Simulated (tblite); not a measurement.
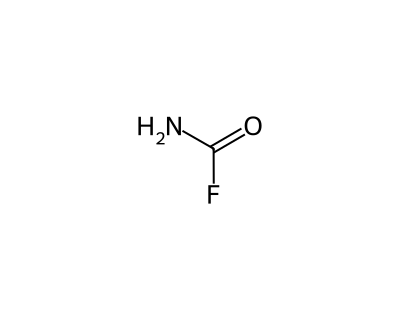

Simulated data, not a measurement (program: tblite).

A structural formula.

### Give its SMILES.

NC(=O)F

### Give the formula, hydrogens included.

CH2FNO.

### An optimisation with GFN2-xTB gave a structure of which point group?

Cs.

The GFN2-xTB harmonic vibrations run behind this (6 atoms in its input) took 0.05 s of wall time on one thread of Arm Neoverse V1, with a peak memory of 0.18 GiB. The host was shared, so the time is rough.
